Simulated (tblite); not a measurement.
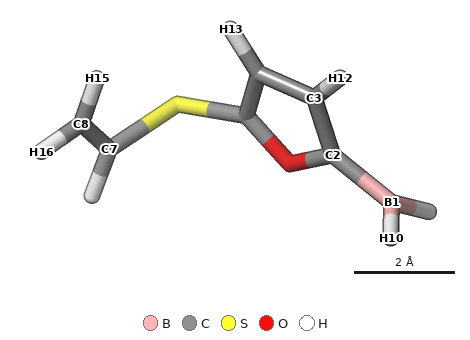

Figure 1. The starting structure (stick view, seen at a tilt; atoms are numbered from 1 in the order of the input).

# Run report: C$_{6}$H$_{7}$BOS, geometry relaxation (part 1 of 2)

- system: C$_{6}$H$_{7}$BOS, SMILES Bc1ccc(SC=C)o1
- method: GFN2-xTB geometry optimisation, gas phase (tblite 0.8.0)

It belongs to a series of runs on one base structure; here: constitutional isomer.

### The program's output
```
step      E/eV     max force
  0    -676.90804    2.480
  1    -677.05492    1.798
  2    -677.11079    0.673
  3    -677.14683    0.603
  4    -677.20039    0.529
  5    -677.21863    0.452
  6    -677.23221    0.261
  7    -677.24234    0.296
  8    -677.25229    0.305
  9    -677.26153    0.267
 10    -677.27243    0.275
 11    -677.28543    0.272
 12    -677.30181    0.303
 13    -677.31998    0.340
 14    -677.33840    0.434
 15    -677.36000    0.421
 16    -677.38145    0.356
 17    -677.40093    0.378
 18    -677.41925    0.324
 19    -677.43771    0.308
 20    -677.45526    0.297
 21    -677.45878    0.606
 22    -677.48066    0.330
 23    -677.49415    0.364
 24    -677.52337    0.247
 25    -677.53007    0.226
 26    -677.53653    0.177
 27    -677.54242    0.188
 28    -677.54828    0.163
 29    -677.55209    0.171
 30    -677.55546    0.162
 31    -677.55845    0.132
 32    -677.56245    0.134
 33    -677.56421    0.101
 34    -677.56588    0.098
 35    -677.56708    0.096
 36    -677.56859    0.092
 37    -677.57019    0.089
 38    -677.57147    0.085
 39    -677.57262    0.079
 40    -677.57392    0.108
 41    -677.57584    0.118
 42    -677.57887    0.160
 43    -677.58377    0.217
 44    -677.59134    0.346
 45    -677.60111    0.424
 46    -677.61257    0.302
 47    -677.62023    0.379
 48    -677.61865    0.326
 49    -677.63029    0.187
 50    -677.63410    0.190
 51    -677.64078    0.269
 52    -677.64610    0.202
 53    -677.65172    0.291
 54    -677.65835    0.155
 55    -677.66335    0.187
 56    -677.66903    0.194
 57    -677.67455    0.225
 58    -677.67953    0.297
 59    -677.68543    0.215
 60    -677.69161    0.168
 61    -677.69822    0.160
 62    -677.70148    0.151
 63    -677.70463    0.136
 64    -677.70731    0.174
 65    -677.70921    0.134
 66    -677.71045    0.089
 67    -677.71156    0.073
 68    -677.71288    0.088
 69    -677.71347    0.078
 70    -677.71433    0.074
 71    -677.71510    0.057
 72    -677.71591    0.066
 73    -677.71663    0.076
 74    -677.71733    0.082
 75    -677.71795    0.059
 76    -677.71846    0.075
 77    -677.71880    0.055
 78    -677.71906    0.051
 79    -677.71929    0.032
 80    -677.71950    0.036
 81    -677.71968    0.033
 82    -677.71984    0.034
 83    -677.72002    0.031
 84    -677.72027    0.038
 85    -677.72062    0.045
 86    -677.72105    0.057
 87    -677.72155    0.061
 88    -677.72202    0.060
 89    -677.72241    0.048
 90    -677.72273    0.040
 91    -677.72298    0.039
 92    -677.72319    0.040
 93    -677.72338    0.052
 94    -677.72355    0.041
 95    -677.72370    0.030
 96    -677.72386    0.026
 97    -677.72400    0.029
 98    -677.72412    0.029
 99    -677.72422    0.022
100    -677.72433    0.019
101    -677.72442    0.018
102    -677.72450    0.020
103    -677.72455    0.017
104    -677.72458    0.012
105    -677.72460    0.013
106    -677.72462    0.013
107    -677.72465    0.013
108    -677.72468    0.012
109    -677.72470    0.010
110    -677.72472    0.012
111    -677.72474    0.013
112    -677.72477    0.018
113    -677.72482    0.022
114    -677.72489    0.022
115    -677.72496    0.020
116    -677.72503    0.018
117    -677.72509    0.022
118    -677.72517    0.028
119    -677.72528    0.031
120    -677.72545    0.034
121    -677.72565    0.035
122    -677.72582    0.025
123    -677.72591    0.019
124    -677.72596    0.017
125    -677.72601    0.017
126    -677.72606    0.020
127    -677.72613    0.022
128    -677.72620    0.021
129    -677.72628    0.023
130    -677.72637    0.027
131    -677.72648    0.027
132    -677.72661    0.027
133    -677.72678    0.031
134    -677.72697    0.036
135    -677.72715    0.033
136    -677.72728    0.032
137    -677.72735    0.015
138    -677.72737    0.010
```

### Trajectory as extended XYZ (Å, eV, eV/Å), 14 of the 139 frames kept, from step=0 to step=138
```
16
Properties=species:S:1:pos:R:3:forces:R:3 step=0 energy=-676.90804
B    -3.2902    0.5182   -0.5927    0.0270   0.2180  -1.0750
C    -1.9219   -0.0879   -0.2209   -0.6880   0.0350   1.3120
C    -1.5156   -0.6365    0.9959   -1.5170   0.7380   0.1210
C    -0.2125   -1.0342    0.8250    1.0880  -0.8410   0.9540
C     0.1004   -0.7185   -0.4603    2.4030  -0.5450   0.2770
S     1.7260   -1.0577   -1.1673   -0.4950   0.4940  -0.4830
C     2.6874    0.4343   -0.8148    0.0090  -0.0500   1.9100
C     3.0690    0.6646    0.4567   -0.3350   0.2120  -2.0230
O    -0.9060   -0.1594   -1.0777   -0.2500   0.2390  -1.3980
H    -3.6242    1.5563   -0.1497   -0.1610  -0.4480   0.2120
H    -3.8280    0.0526   -1.5501    0.0650   0.2830   0.4470
H    -2.1333   -0.7197    1.8806    0.2190   0.0290  -0.2780
H     0.4293   -1.5078    1.5617   -0.2160   0.1670  -0.3980
H     2.9494    1.1176   -1.6149   -0.1940  -0.4220  -0.0070
H     2.8322    0.0269    1.2765   -0.0950  -0.2110   0.1410
H     3.6303    1.5601    0.6406    0.1410   0.1030   0.2880
16
Properties=species:S:1:pos:R:3:forces:R:3 step=11 energy=-677.28543
B    -3.2352    0.5355   -0.6734    0.1520   0.0030   0.0590
C    -1.8843   -0.0591   -0.2157    0.0420  -0.0490   0.0740
C    -1.4963   -0.5738    1.0071   -0.1140   0.0580   0.1040
C    -0.1736   -1.0396    0.8862   -0.0420  -0.1450   0.0390
C     0.1766   -0.7687   -0.4075    0.0600   0.2310   0.0010
S     1.6483   -0.9587   -1.3354    0.1860  -0.1520  -0.0550
C     2.6388    0.4307   -0.7935   -0.0510  -0.0670   0.2020
C     3.0290    0.6675    0.4474   -0.0360   0.0210  -0.2690
O    -0.8400   -0.1947   -1.0698   -0.1270  -0.1010  -0.1080
H    -3.6992    1.4102   -0.0605   -0.1190  -0.0600   0.1990
H    -3.7939    0.1363   -1.6128    0.1270   0.0060  -0.1870
H    -2.1268   -0.6594    1.8689    0.0400   0.0820   0.0750
H     0.4235   -1.5343    1.6319   -0.0880   0.1280  -0.1310
H     2.9040    1.0420   -1.6445    0.1120   0.0480   0.1680
H     2.7936    0.0398    1.2916   -0.1520  -0.0370  -0.1620
H     3.6281    1.5352    0.6686    0.0090   0.0340  -0.0100
16
Properties=species:S:1:pos:R:3:forces:R:3 step=21 energy=-677.45878
B    -3.1894    0.5342   -0.6714   -0.2460  -0.1770   0.1350
C    -1.8623   -0.0364   -0.2046    0.2590  -0.0930   0.1290
C    -1.4437   -0.4801    1.0398    0.0010   0.0690   0.1690
C    -0.1414   -0.9816    0.9171    0.0450  -0.1940  -0.0700
C     0.1790   -0.8056   -0.4088    0.0890   0.3220  -0.0880
S     1.6258   -0.9628   -1.4061   -0.0020  -0.2370  -0.0510
C     2.6162    0.4015   -0.8423   -0.0510  -0.0150   0.0380
C     2.9038    0.6382    0.4215    0.0170  -0.0070  -0.1100
O    -0.8378   -0.2563   -1.0692   -0.0850   0.0460  -0.2220
H    -3.9200    0.8942    0.1943    0.1280  -0.0830  -0.5860
H    -3.4136    0.4689   -1.8283   -0.1340   0.2880   0.3830
H    -2.0193   -0.4291    1.9383   -0.0770  -0.0520   0.1170
H     0.4405   -1.4690    1.6756    0.0510   0.1390  -0.0730
H     2.9882    1.0125   -1.6507    0.0230  -0.1300  -0.0330
H     2.5269    0.0129    1.2111    0.0250   0.0760   0.0800
H     3.5396    1.4677    0.6723   -0.0430   0.0500   0.1810
16
Properties=species:S:1:pos:R:3:forces:R:3 step=32 energy=-677.56245
B    -3.2094    0.4993   -0.6479    0.0240   0.0180  -0.0510
C    -1.8663   -0.0498   -0.1837   -0.0060  -0.0130  -0.0060
C    -1.4080   -0.4713    1.0562    0.0680  -0.0030   0.0500
C    -0.0950   -0.9362    0.8975    0.0030   0.0270  -0.1310
C     0.1903   -0.7457   -0.4358   -0.0020  -0.0830  -0.0180
S     1.6392   -1.0370   -1.3990   -0.1190   0.0390   0.0390
C     2.6343    0.3321   -0.8429    0.0040   0.0190  -0.0550
C     2.8572    0.6295    0.4200   -0.0120  -0.0010   0.0770
O    -0.8551   -0.2350   -1.0815    0.0460   0.0090   0.0410
H    -4.0631    0.6872    0.1249    0.0440  -0.0270   0.0360
H    -3.3604    0.7256   -1.7837   -0.0130   0.0070   0.0260
H    -1.9570   -0.4298    1.9740   -0.0700  -0.0530   0.0250
H     0.5496   -1.3743    1.6336   -0.0370   0.0590  -0.0120
H     3.0398    0.8962   -1.6664    0.0930  -0.0290  -0.0310
H     2.4428    0.0385    1.2177   -0.0140   0.0330   0.0500
H     3.4532    1.4796    0.7055   -0.0090  -0.0030  -0.0390
16
Properties=species:S:1:pos:R:3:forces:R:3 step=42 energy=-677.57887
B    -3.2100    0.5001   -0.6365   -0.0050   0.0310  -0.0550
C    -1.8709   -0.0541   -0.1875   -0.0150  -0.1390   0.0580
C    -1.4114   -0.4823    1.0512    0.1010   0.0100   0.0330
C    -0.0880   -0.9164    0.8895    0.0170  -0.0360  -0.0670
C     0.1829   -0.7362   -0.4482    0.0850   0.0030   0.0010
S     1.6112   -1.0215   -1.4350    0.0480   0.0690   0.0880
C     2.6531    0.2931   -0.8421    0.0650   0.0340   0.0410
C     2.8229    0.6437    0.4183    0.0150  -0.0370  -0.0130
O    -0.8651   -0.2289   -1.0894    0.0560   0.0010   0.0880
H    -4.0606    0.5865    0.1500   -0.1190   0.0490   0.0560
H    -3.3457    0.8253   -1.7488   -0.0480  -0.0080   0.0150
H    -1.9666   -0.4813    1.9687   -0.0200   0.0290  -0.0470
H     0.5779   -1.3138    1.6336   -0.1240   0.0010  -0.1010
H     3.1597    0.7931   -1.6514    0.0170  -0.0270  -0.0570
H     2.3592    0.1184    1.2339   -0.0960   0.0570  -0.0050
H     3.4438    1.4835    0.6823    0.0230  -0.0370  -0.0360
16
Properties=species:S:1:pos:R:3:forces:R:3 step=53 energy=-677.65172
B    -3.2679    0.5009   -0.5564    0.0200  -0.0380  -0.1440
C    -1.9278   -0.1436   -0.2218    0.0220  -0.0050   0.0980
C    -1.4560   -0.6017    1.0037    0.0730   0.0690   0.0230
C    -0.0970   -0.9193    0.8490   -0.0340  -0.1700  -0.0370
C     0.1810   -0.6691   -0.4781   -0.0180   0.0660   0.0140
S     1.6096   -0.8856   -1.4833   -0.0420   0.0210   0.0250
C     2.8100    0.2172   -0.8084    0.1430   0.0000   0.0740
C     2.8138    0.7819    0.3873   -0.2060  -0.0370  -0.0150
O    -0.8984   -0.2161   -1.1158   -0.0280   0.0820   0.1010
H    -4.0574    0.5673    0.3009   -0.0260  -0.0010  -0.0300
H    -3.4785    0.9499   -1.6199    0.0640  -0.0950   0.1480
H    -2.0489   -0.6967    1.8972    0.1610   0.0640  -0.1040
H     0.5832   -1.3061    1.5881   -0.1170   0.0430  -0.1400
H     3.6077    0.3561   -1.5312   -0.1480  -0.0220   0.1600
H     2.0152    0.6164    1.1024    0.2050   0.1120  -0.1730
H     3.6037    1.4574    0.6748   -0.0720  -0.0900   0.0020
16
Properties=species:S:1:pos:R:3:forces:R:3 step=64 energy=-677.70731
B    -3.2883    0.4897   -0.5123   -0.0110  -0.0340  -0.0450
C    -1.9221   -0.0878   -0.1696   -0.0280   0.0320  -0.0420
C    -1.4128   -0.6109    1.0105   -0.0030   0.0570  -0.0090
C    -0.0756   -0.9519    0.7820    0.0210   0.0120   0.0510
C     0.1711   -0.6160   -0.5291   -0.0650   0.0640   0.0160
S     1.5819   -0.8019   -1.5524   -0.0060  -0.0460  -0.0080
C     2.8402    0.1216   -0.7403    0.0100   0.0240  -0.0510
C     2.7517    0.8657    0.3467    0.0050  -0.0570   0.0030
O    -0.9192   -0.1072   -1.0970   -0.0380   0.0540  -0.0350
H    -4.1444    0.4241    0.2765    0.0140   0.0230   0.0540
H    -3.4638    0.9894   -1.5527    0.0140  -0.0330   0.0010
H    -1.9437   -0.7159    1.9354   -0.0330  -0.0240  -0.0280
H     0.6091   -1.3781    1.4806    0.1530  -0.0730   0.0370
H     3.7516    0.0280   -1.3108    0.0260  -0.0080   0.0440
H     1.8391    0.9697    0.9077   -0.0060   0.0100  -0.0010
H     3.6175    1.3905    0.7135   -0.0540   0.0000   0.0100
16
Properties=species:S:1:pos:R:3:forces:R:3 step=74 energy=-677.71733
B    -3.2950    0.4805   -0.4979   -0.0620   0.0500  -0.0210
C    -1.9150   -0.0557   -0.1564   -0.0240  -0.0240  -0.0020
C    -1.4028   -0.6086    1.0098    0.0470   0.0070   0.0010
C    -0.0663   -0.9479    0.7690    0.0320  -0.0240  -0.0450
C     0.1704   -0.5774   -0.5357    0.0180   0.0190  -0.0350
S     1.5758   -0.7823   -1.5647    0.0090  -0.0100  -0.0090
C     2.8479    0.0948   -0.7219   -0.0070   0.0090  -0.0160
C     2.7346    0.8813    0.3318    0.0070  -0.0210   0.0400
O    -0.9176   -0.0519   -1.0892   -0.0090   0.0180  -0.0050
H    -4.1360    0.4467    0.3109    0.0290  -0.0050   0.0150
H    -3.4906    0.9273   -1.5582   -0.0070  -0.0190   0.0020
H    -1.9460   -0.7506    1.9222    0.0070   0.0010   0.0070
H     0.6413   -1.4119    1.4242   -0.0050   0.0130   0.0650
H     3.7892   -0.0650   -1.2227    0.0070  -0.0310  -0.0220
H     1.7995    1.0575    0.8333   -0.0350  -0.0020   0.0000
H     3.6029    1.3721    0.7341   -0.0070   0.0210   0.0240
```

The GFN2-xTB geometry optimisation behind this (16 atoms in its input) took 1 s (wall time) on one thread of Arm Neoverse V1, with a peak memory of 0.18 GiB. The host was shared with other jobs, which can slow a run.
